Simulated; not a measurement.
# C on Cu(110): change of the work function, part 2 of 4

Wanted: Δφ(θ) for C/Cu(110), starting from the hollow site.

Plane-wave DFT, PBE, built-in PAW.

So far, work function, upper face (eV): step 2 (the clean slab) 4.43.

## Step 3: Adsorbate added, k-mesh 4×4×1, coverage 0.111 ML

System of this step: Cu36C (C/Cu(110)). The cell holds 37 atoms: 36 Cu and 1 C. Its edges and angles: a = 10.830 Å, b = 7.658 Å, c = 22.395 Å, α = 90.0°, β = 90.0°, γ = 90.0°. Vacuum lies along c.

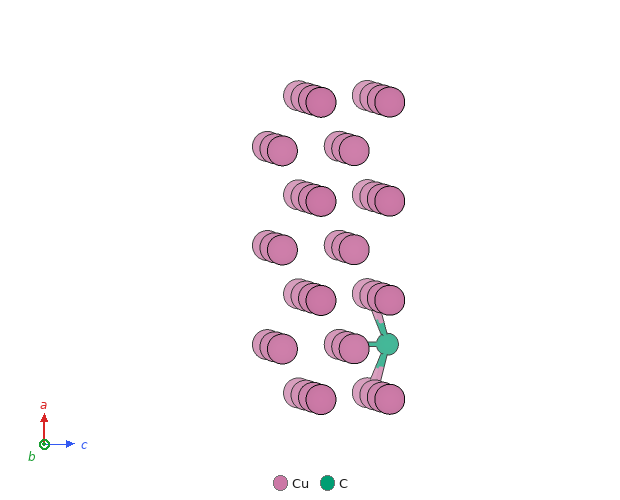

The cell of this step (copper pink, carbon teal). Bonds to atoms that aren't drawn are left out. Some periodic images of atoms are drawn too.

The clean slab as it ended is repeated in the plane and the adsorbate is set on one face; the cell's size fixes the coverage, and the k-mesh shrinks with it to keep the sampling density about even. Adsorbate and upper layers relax, since the dipole depends on the height.

input.yaml reads:

```yaml
crystal:
  lattice:
    - [10.83, 0.0, 0.0]
    - [0.0, 7.6579664403, 0.0]
    - [0.0, 0.0, 22.3950408482]
  atoms:
    - { symbol: Cu, position: [0.1666666667, 0.1666666667, 0.4018746856] }
    - { symbol: Cu, position: [0.0, 0.0, 0.45886622] }
    - { symbol: Cu, position: [0.1666666667, 0.1666666667, 0.5192531579] }
    - { symbol: Cu, position: [0.0, 0.0, 0.5713336687] }
    - { symbol: Cu, position: [0.1666666667, 0.5, 0.4018746856] }
    - { symbol: Cu, position: [0.0, 0.3333333333, 0.45886622] }
    - { symbol: Cu, position: [0.1666666667, 0.5, 0.5192531579] }
    - { symbol: Cu, position: [0.0, 0.3333333333, 0.5713336687] }
    - { symbol: Cu, position: [0.1666666667, 0.8333333333, 0.4018746856] }
    - { symbol: Cu, position: [0.0, 0.6666666667, 0.45886622] }
    - { symbol: Cu, position: [0.1666666667, 0.8333333333, 0.5192531579] }
    - { symbol: Cu, position: [0.0, 0.6666666667, 0.5713336687] }
    - { symbol: Cu, position: [0.5, 0.1666666667, 0.4018746856] }
    - { symbol: Cu, position: [0.3333333333, 0.0, 0.45886622] }
    - { symbol: Cu, position: [0.5, 0.1666666667, 0.5192531579] }
    - { symbol: Cu, position: [0.3333333333, 0.0, 0.5713336687] }
    - { symbol: Cu, position: [0.5, 0.5, 0.4018746856] }
    - { symbol: Cu, position: [0.3333333333, 0.3333333333, 0.45886622] }
    - { symbol: Cu, position: [0.5, 0.5, 0.5192531579] }
    - { symbol: Cu, position: [0.3333333333, 0.3333333333, 0.5713336687] }
    - { symbol: Cu, position: [0.5, 0.8333333333, 0.4018746856] }
    - { symbol: Cu, position: [0.3333333333, 0.6666666667, 0.45886622] }
    - { symbol: Cu, position: [0.5, 0.8333333333, 0.5192531579] }
    - { symbol: Cu, position: [0.3333333333, 0.6666666667, 0.5713336687] }
    - { symbol: Cu, position: [0.8333333333, 0.1666666667, 0.4018746856] }
    - { symbol: Cu, position: [0.6666666667, 0.0, 0.45886622] }
    - { symbol: Cu, position: [0.8333333333, 0.1666666667, 0.5192531579] }
    - { symbol: Cu, position: [0.6666666667, 0.0, 0.5713336687] }
    - { symbol: Cu, position: [0.8333333333, 0.5, 0.4018746856] }
    - { symbol: Cu, position: [0.6666666667, 0.3333333333, 0.45886622] }
    - { symbol: Cu, position: [0.8333333333, 0.5, 0.5192531579] }
    - { symbol: Cu, position: [0.6666666667, 0.3333333333, 0.5713336687] }
    - { symbol: Cu, position: [0.8333333333, 0.8333333333, 0.4018746856] }
    - { symbol: Cu, position: [0.6666666667, 0.6666666667, 0.45886622] }
    - { symbol: Cu, position: [0.8333333333, 0.8333333333, 0.5192531579] }
    - { symbol: Cu, position: [0.6666666667, 0.6666666667, 0.5713336687] }
    - { symbol: C, position: [0.1666666667, 0.1666666667, 0.5981253144] }
kpoints:
  mp_grid: { grid: [4, 4, 1] }
hamiltonian:
  xc: pbe
scf:
  occupations: { method: fermi_dirac, width: 0.1 }
  convergence: { dr2_threshold: 1.0e-08 }
efield:
  axis: 3
  dipole_correction: true
  ramp_position: 0.97
  ramp_width: 0.06
relax:
  f_tol: 0.02
  max_steps: 60
  constraints:
    - { sites: [0, 1, 4, 5, 8, 9, 12, 13, 16, 17, 20, 21, 24, 25, 28, 29, 32, 33] }
output:
  write_potential: true
  write_density: true
  volumetric_format: npy
```

Launch:

```sh
> dft run input.yaml --threads 8 --pin off --max-ram 16384MiB --backend cpu --events-out ev --progress --plain --runs-dir out
```

Numbers of over 12 decimals in the logs are rounded to 6 here.

The log of the run:

```text
[...]
Crystal: 37 atoms, lattice volume = 1857.350 Å³
Basis set: ecut = 420 eV, 36319 PW (Γ), exchange–correlation on 150×108×300 points (8 copies of the dense FFT grid, shifted against one another)
Bands: 413, of which v1, the nominal top of the filled ones, is band 344 counted from 1 (343 counted from 0)
Symmetry: 4 space group operations
[...]
k-points: 9 of 16
[...]
SCF iter   1: F=—  HF=-238737.772445 eV  |F-HF|=—  |Δ(HF+E_count)|=         —  Δρ=2.37e-3  dr2=3.38e-1  ethr=1.77e-3  p=-0.149 e·Å  D=-1.45e-2 V/Å  ΔV_dip=0.32 eV  dr2_dipole=5.93e-4  V_vac-E_F(+/−)=4.62/4.29 eV  ⟨swp⟩=11.2  Hψ=19318  notcnv=0  defer=126
[...]
SCF iter  13: F=-238737.773213 eV  HF=-238737.773213 eV  |F-HF|=4.64e-8  |Δ(HF+E_count)|=   1.21e-7  Δρ=7.94e-7  dr2=8.07e-9  ethr=1.45e-12  p=-0.144 e·Å  D=-1.40e-2 V/Å  ΔV_dip=0.31 eV  dr2_dipole=2.76e-11  V_vac-E_F(+/−)=4.65/4.33 eV  ⟨swp⟩=8.6  Hψ=23053  notcnv=0
SCF 1 converged in 13 iterations: F = -238737.773213 eV  dr2 = 8.07e-9
[...]
relax step   1: F+E_penalty+E_count = -238737.77321274 eV  Δ(F+E_penalty+E_count) = +0.000e0 eV  max|allowed force component| = 2.303e0 eV/Å  Δτ_max = 0.0000 Å  (13 SCF iters, accepted)
[...]
SCF iter  12: F=-238738.068210 eV  HF=-238738.068210 eV  |F-HF|=4.85e-8  |Δ(HF+E_count)|=   1.30e-7  Δρ=5.86e-7  dr2=4.66e-9  ethr=1.45e-12  p=-0.142 e·Å  D=-1.38e-2 V/Å  ΔV_dip=0.31 eV  dr2_dipole=1.09e-12  V_vac-E_F(+/−)=4.63/4.32 eV  ⟨swp⟩=8.2  Hψ=22472  notcnv=0
SCF 2 converged in 12 iterations: F = -238738.068210 eV  dr2 = 4.66e-9
[...]
relax step   2: F+E_penalty+E_count = -238738.06820986 eV  Δ(F+E_penalty+E_count) = -2.950e-1 eV  max|allowed force component| = 1.857e0 eV/Å  Δτ_max = 0.0830 Å  (12 SCF iters, accepted)
SCF iter   1: F=—  HF=-238738.897956 eV  |F-HF|=—  |Δ(HF+E_count)|=         —  Δρ=9.50e-3  dr2=1.12e0  ethr=1.29e-3  p=-0.142 e·Å  D=-1.38e-2 V/Å  ΔV_dip=0.31 eV  dr2_dipole=2.58e-3  V_vac-E_F(+/−)=4.62/4.31 eV  ⟨swp⟩=5.3  Hψ=11922  notcnv=0  defer=290
[...]
SCF iter  14: F=-238738.610294 eV  HF=-238738.610294 eV  |F-HF|=3.82e-8  |Δ(HF+E_count)|=   1.46e-7  Δρ=7.79e-7  dr2=9.60e-9  ethr=1.45e-12  p=-0.137 e·Å  D=-1.33e-2 V/Å  ΔV_dip=0.30 eV  dr2_dipole=1.84e-11  V_vac-E_F(+/−)=4.61/4.31 eV  ⟨swp⟩=7.0  Hψ=23931  notcnv=0
SCF 3 converged in 14 iterations: F = -238738.610294 eV  dr2 = 9.60e-9
relax step   3: F+E_penalty+E_count = -238738.61029384 eV  Δ(F+E_penalty+E_count) = -5.421e-1 eV  max|allowed force component| = 2.357e-1 eV/Å  Δτ_max = 0.1943 Å  (14 SCF iters, accepted)
[...]
relax step   4: F+E_penalty+E_count = -238738.54846481 eV  Δ(F+E_penalty+E_count) = +6.183e-2 eV  max|allowed force component| = 4.766e-1 eV/Å  Δτ_max = 0.2000 Å  (15 SCF iters, rejected (line search))
[...]
relax step   5: F+E_penalty+E_count = -238738.69506109 eV  Δ(F+E_penalty+E_count) = -8.477e-2 eV  max|allowed force component| = 7.761e-2 eV/Å  Δτ_max = 0.0964 Å  (13 SCF iters, accepted)
SCF iter   1: F=—  HF=-238738.699810 eV  |F-HF|=—  |Δ(HF+E_count)|=         —  Δρ=7.78e-4  dr2=5.51e-3  ethr=1.16e-5  p=-0.141 e·Å  D=-1.37e-2 V/Å  ΔV_dip=0.31 eV  dr2_dipole=4.16e-7  V_vac-E_F(+/−)=4.62/4.31 eV  ⟨swp⟩=3.0  Hψ=7667  notcnv=0  defer=404
[...]
SCF iter  10: F=-238738.696880 eV  HF=-238738.696880 eV  |F-HF|=6.62e-8  |Δ(HF+E_count)|=   3.64e-9  Δρ=4.41e-7  dr2=3.48e-9  ethr=1.45e-12  p=-0.142 e·Å  D=-1.38e-2 V/Å  ΔV_dip=0.31 eV  dr2_dipole=3.05e-10  V_vac-E_F(+/−)=4.62/4.31 eV  ⟨swp⟩=8.1  Hψ=22821  notcnv=0
SCF 6 converged in 10 iterations: F = -238738.696880 eV  dr2 = 3.48e-9
relax step   6: F+E_penalty+E_count = -238738.69688039 eV  Δ(F+E_penalty+E_count) = -1.819e-3 eV  max|allowed force component| = 1.678e-2 eV/Å  Δτ_max = 0.0189 Å  (10 SCF iters, accepted)
NSCF: frozen V_eff on 9 k-points
the band table was solved once a step of the walk had ended and its energy, with any forces and stress, was formed, with the checks that follow a solve (15740 applications of the Hamiltonian). They found nothing against the state; the energy, forces and stress were not computed again (output.eigenvalues in the input reference)
WARN: The output density's exchange-correlation potential varies sharply where the density is thin. Do not read a vacuum level from v_tot or v_xc, or from such a field of the output density. On a cell that repeats whose density bears no net charge and no dipole along the vacuum's axis use v_es (v_loc + v_h of the components); under efield.dipole_correction with no amplitude use v_es + v_field, which holds any externa [...]
SCF converged after 10 iterations
Free energy (F): -238738.696880 eV
[...]
Internal energy: -238738.255601 eV  (E = F + TS)
E sigma→0 (E₀):  -238738.476241 eV
Entropy (-TS):   -0.441280 eV (-11.926 meV/atom)
Fermi energy:    0.496304 eV
Dipole field:    D = -0.013820 V/Å  (p = -0.141848 e·Å, saw-weighted, corrected)
Work function:   Φ+ = 4.6190 eV   Φ− = 4.3095 eV
[...]
--- Forces (eV/Å), atoms counted from 1 ---
  atom   1  Cu     0.00000000     0.00000000    -0.30471430
  atom   2  Cu    -0.29593614    -0.13332469    -0.39191909
  atom   3  Cu     0.00000000     0.00000000    -0.01140068
  atom   4  Cu    -0.00041567     0.00100036    -0.00189498
  atom   5  Cu     0.00000000     0.00344376     0.31867457
  atom   6  Cu    -0.29593614     0.13332469    -0.39191909
  atom   7  Cu     0.00000000    -0.00274441     0.00031886
  atom   8  Cu    -0.00041567    -0.00100036    -0.00189498
  atom   9  Cu     0.00000000    -0.00344376     0.31867457
  atom  10  Cu    -0.24362280     0.00000000    -0.47162002
  atom  11  Cu     0.00000000     0.00274441     0.00031886
  atom  12  Cu     0.00534983     0.00000000     0.00477702
  atom  13  Cu     0.05688715     0.00000000     0.51200395
  atom  14  Cu     0.29593614    -0.13332469    -0.39191909
  atom  15  Cu     0.00494985     0.00000000    -0.01018385
  atom  16  Cu     0.00041567     0.00100036    -0.00189498
  atom  17  Cu     0.03448116     0.02813323     0.48044331
  atom  18  Cu     0.29593614     0.13332469    -0.39191909
  atom  19  Cu    -0.00189064    -0.00298644    -0.00177764
  atom  20  Cu     0.00041567    -0.00100036    -0.00189498
  atom  21  Cu     0.03448116    -0.02813323     0.48044331
  atom  22  Cu     0.24362280     0.00000000    -0.47162002
  atom  23  Cu    -0.00189064     0.00298644    -0.00177764
  atom  24  Cu    -0.00534983     0.00000000     0.00477702
  atom  25  Cu    -0.05688715     0.00000000     0.51200395
  atom  26  Cu     0.00000000     0.01602135    -0.25300442
  atom  27  Cu    -0.00494985     0.00000000    -0.01018385
  atom  28  Cu     0.00000000    -0.00004797     0.00406697
  atom  29  Cu    -0.03448116     0.02813323     0.48044331
  atom  30  Cu     0.00000000    -0.01602135    -0.25300442
  atom  31  Cu     0.00189064    -0.00298644    -0.00177764
  atom  32  Cu     0.00000000     0.00004797     0.00406697
  atom  33  Cu    -0.03448116    -0.02813323     0.48044331
  atom  34  Cu     0.00000000     0.00000000    -0.25233751
  atom  35  Cu     0.00189064     0.00298644    -0.00177764
  atom  36  Cu     0.00000000     0.00000000     0.00226566
  atom  37  C      0.00000000     0.00000000     0.01677945
  max |Σ_I F_I| component: 6.52e-5 eV/Å
--- Band table (eV; the first three rows and the last of 9) ---
  k-point 0: bands = [... 340 lower, -0.2971, 0.0327, 0.1283, 0.1876, 0.4592, 0.6373, 0.7244, 0.9191, ... 65 higher]
  k-point 1: bands = [... 340 lower, -0.1136, -0.0714, 0.1005, 0.3381, 0.5455, 0.6364, 0.9335, 1.1107, ... 65 higher]
  k-point 2: bands = [... 340 lower, 0.4507, 0.5111, 0.5534, 0.5723, 0.6653, 0.7914, 0.8431, 0.9663, ... 65 higher]
  k-point 8: bands = [... 340 lower, 0.5402, 0.5775, 0.5885, 0.6843, 0.6883, 0.7660, 0.7778, 0.8219, ... 65 higher]
--- Relaxed structure (6 steps of the walk, 5 accepted, 0 SCFs on fresh bases) ---
  F+E_penalty+E_count = -238738.69688039 eV   max|allowed force component| = 1.678e-2 eV/Å
  atoms:
    - { symbol: Cu, position: [0.166667, 0.166667, 0.4018746856] }
    - { symbol: Cu, position: [1.6666659794015235e-11, 1.6666659794015235e-11, 0.45886622] }
    - { symbol: Cu, position: [0.166667, 0.166667, 0.506650] }
    - { symbol: Cu, position: [0.027100, 0.00282896, 0.576916] }
    - { symbol: Cu, position: [0.166667, 0.500000, 0.4018746856] }
    - { symbol: Cu, position: [1.6666659794015235e-11, 0.333333, 0.45886622] }
    - { symbol: Cu, position: [0.166667, 0.506218, 0.514478] }
    - { symbol: Cu, position: [0.027100, 0.330504, 0.576916] }
    - { symbol: Cu, position: [0.166667, 0.833333, 0.4018746856] }
    - { symbol: Cu, position: [1.6666659794015235e-11, 0.666667, 0.45886622] }
    - { symbol: Cu, position: [0.166667, 0.827115, 0.514478] }
    - { symbol: Cu, position: [0.00543934, 0.666667, 0.571730] }
    - { symbol: Cu, position: [0.500000, 0.166667, 0.4018746856] }
    - { symbol: Cu, position: [0.333333, 1.6666659794015235e-11, 0.45886622] }
    - { symbol: Cu, position: [0.490737, 0.166667, 0.523295] }
    - { symbol: Cu, position: [0.306233, 0.00282896, 0.576916] }
    - { symbol: Cu, position: [0.500000, 0.500000, 0.4018746856] }
    - { symbol: Cu, position: [0.333333, 0.333333, 0.45886622] }
    - { symbol: Cu, position: [0.493036, 0.495797, 0.522079] }
    - { symbol: Cu, position: [0.306233, 0.330504, 0.576916] }
    - { symbol: Cu, position: [0.500000, 0.833333, 0.4018746856] }
    - { symbol: Cu, position: [0.333333, 0.666667, 0.45886622] }
    - { symbol: Cu, position: [0.493036, 0.837536, 0.522079] }
    - { symbol: Cu, position: [0.327894, 0.666667, 0.571730] }
    - { symbol: Cu, position: [0.833333, 0.166667, 0.4018746856] }
    - { symbol: Cu, position: [0.666667, 1.6666659794015235e-11, 0.45886622] }
    - { symbol: Cu, position: [0.842596, 0.166667, 0.523295] }
    - { symbol: Cu, position: [0.666667, 0.000692413, 0.569483] }
    - { symbol: Cu, position: [0.833333, 0.500000, 0.4018746856] }
    - { symbol: Cu, position: [0.666667, 0.333333, 0.45886622] }
    - { symbol: Cu, position: [0.840297, 0.495797, 0.522079] }
    - { symbol: Cu, position: [0.666667, 0.332641, 0.569483] }
    - { symbol: Cu, position: [0.833333, 0.833333, 0.4018746856] }
    - { symbol: Cu, position: [0.666667, 0.666667, 0.45886622] }
    - { symbol: Cu, position: [0.840297, 0.837536, 0.522079] }
    - { symbol: Cu, position: [0.666667, 0.666667, 0.569057] }
    - { symbol: C, position: [0.166667, 0.166667, 0.593682] }
```

Elapsed: 7.9 min, on 8 threads of Intel Xeon 6975P-C (Granite Rapids), shared host; peak memory 12 GiB.

The steps of the relaxation:

| step | energy less that of the first step (eV) | largest force component (eV/Å) |
| --- | --- | --- |
| 1 | 0.0000 | 2.3034 |
| 2 | -0.2950 | 1.8574 |
| 3 | -0.8371 | 0.2357 |
| 4 | -0.7753 | 0.4766 |
| 5 | -0.9218 | 0.0776 |
| 6 | -0.9237 | 0.0168 |

Relaxation step 4 was tried and not accepted.

Forces are held to the 4 operations that the run works with; a distortion that breaks them can't arise in this run.

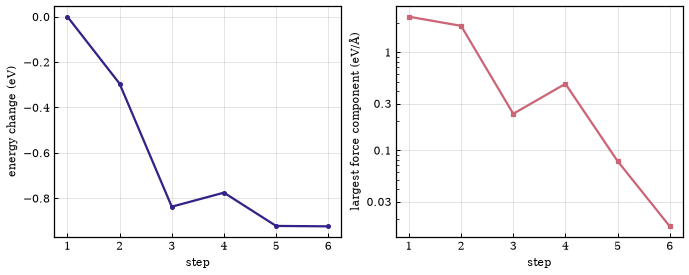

Energy and largest force along the relaxation.

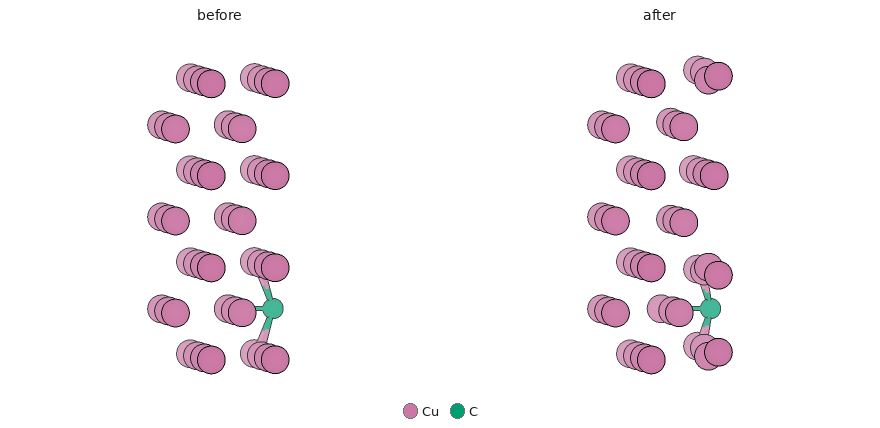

Before and after, at one scale. Bonds to atoms that aren't drawn are left out.

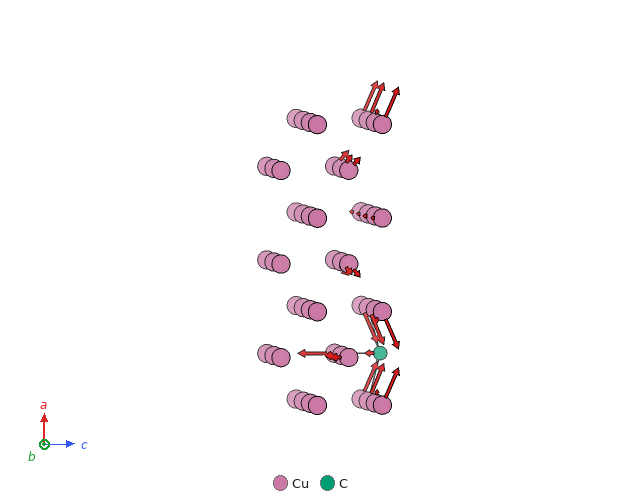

Displacements in the relaxation, exaggerated; the longest in the cell stands for 0.32 Å. Bonds to atoms that aren't drawn are left out. Some periodic images of atoms are drawn too.

The atoms that moved most (Å):

| atom | dx | dy | dz | length |
| --- | --- | --- | --- | --- |
| Cu4 | 0.293 | 0.022 | 0.125 | 0.320 |
| Cu8 | 0.293 | -0.022 | 0.125 | 0.320 |
| Cu16 | -0.293 | 0.022 | 0.125 | 0.320 |
| Cu20 | -0.293 | -0.022 | 0.125 | 0.320 |
| Cu3 | 0.000 | 0.000 | -0.282 | 0.282 |
| Cu27 | 0.100 | 0.000 | 0.091 | 0.135 |
| Cu15 | -0.100 | 0.000 | 0.091 | 0.135 |
| Cu7 | 0.000 | 0.048 | -0.107 | 0.117 |

Final coordinates:

```cif
data_structure
_symmetry_space_group_name_H-M 'P 1'
_symmetry_Int_Tables_number 1
_cell_length_a 10.8300
_cell_length_b 7.6580
_cell_length_c 22.3950
_cell_angle_alpha 90.000
_cell_angle_beta 90.000
_cell_angle_gamma 90.000
_cell_volume 1857.35
loop_
_atom_site_label
_atom_site_type_symbol
_atom_site_fract_x
_atom_site_fract_y
_atom_site_fract_z
_atom_site_occupancy
Cu1 Cu 0.16667 0.16667 0.40187 1
Cu2 Cu 0.00000 0.00000 0.45887 1
Cu3 Cu 0.16667 0.16667 0.50665 1
Cu4 Cu 0.02710 0.00283 0.57692 1
Cu5 Cu 0.16667 0.50000 0.40187 1
Cu6 Cu 0.00000 0.33333 0.45887 1
Cu7 Cu 0.16667 0.50622 0.51448 1
Cu8 Cu 0.02710 0.33050 0.57692 1
Cu9 Cu 0.16667 0.83333 0.40187 1
Cu10 Cu 0.00000 0.66667 0.45887 1
Cu11 Cu 0.16667 0.82712 0.51448 1
Cu12 Cu 0.00544 0.66667 0.57173 1
Cu13 Cu 0.50000 0.16667 0.40187 1
Cu14 Cu 0.33333 0.00000 0.45887 1
Cu15 Cu 0.49074 0.16667 0.52330 1
Cu16 Cu 0.30623 0.00283 0.57692 1
Cu17 Cu 0.50000 0.50000 0.40187 1
Cu18 Cu 0.33333 0.33333 0.45887 1
Cu19 Cu 0.49304 0.49580 0.52208 1
Cu20 Cu 0.30623 0.33050 0.57692 1
Cu21 Cu 0.50000 0.83333 0.40187 1
Cu22 Cu 0.33333 0.66667 0.45887 1
Cu23 Cu 0.49304 0.83754 0.52208 1
Cu24 Cu 0.32789 0.66667 0.57173 1
Cu25 Cu 0.83333 0.16667 0.40187 1
Cu26 Cu 0.66667 0.00000 0.45887 1
Cu27 Cu 0.84260 0.16667 0.52330 1
Cu28 Cu 0.66667 0.00069 0.56948 1
Cu29 Cu 0.83333 0.50000 0.40187 1
Cu30 Cu 0.66667 0.33333 0.45887 1
Cu31 Cu 0.84030 0.49580 0.52208 1
Cu32 Cu 0.66667 0.33264 0.56948 1
Cu33 Cu 0.83333 0.83333 0.40187 1
Cu34 Cu 0.66667 0.66667 0.45887 1
Cu35 Cu 0.84030 0.83754 0.52208 1
Cu36 Cu 0.66667 0.66667 0.56906 1
C37 C 0.16667 0.16667 0.59368 1
```

This step gave:

```yaml
energy_at_zero_smearing: -238738.4762 eV
work_function_upper_face: 4.619 eV
work_function_lower_face: 4.309 eV
dipole_along_the_normal: -0.1418 e·Å
step_between_the_vacuum_levels: 0.3095 eV
```

Running mean over 1.276 Å of the planar mean; the ramp of the sawtooth is left out. The electron's electrostatic potential energy less the Fermi level by z:

| z (Å) | electron's electrostatic potential energy less the Fermi level (eV) |
| --- | --- |
| 3 | 4.31 |
| 4 | 4.31 |
| 5 | 4.31 |
| 6 | 4.29 |
| 7 | 4.07 |
| 8 | 0.887 |
| 9 | -7.51 |
| 10 | -8.68 |
| 11 | -8.21 |
| 12 | -9.21 |
| 13 | -7.50 |
| 14 | 1.89 |
| 15 | 4.43 |
| 16 | 4.60 |
| 17 | 4.62 |
| 18 | 4.62 |
| 19 | 4.62 |

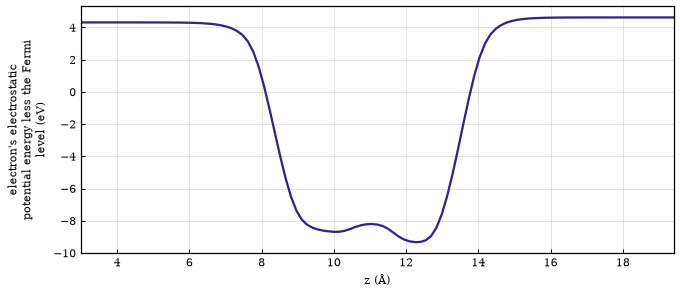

Electron's electrostatic potential energy less the Fermi level against z.

The relaxation took 6 steps and lowered the energy by 0.92 eV; the largest force on the free atoms ends at 0.017 eV/Å.

The covered face has 4.62 eV, +0.19 eV against the clean one; the bare back face has moved by -0.12 eV, a measure of how thin the slab is.

(Part 2 of 4 ends here.)

[Logs are printed without paths, hosts, clocks, repeated set-up lines and the standing remarks that a program may print on its own settings, such as how far it seeks lower states.]

[Hosts, paths, dates, database ids (printed as entryN), source tags and the programs' standing remarks are cut or masked in the printed files.]

[Maps of the electrostatic potential energy from the program leave out the sawtooth potential of an applied field or a dipole correction, so their vacuum need not be flat; planar profiles and work functions include it.]
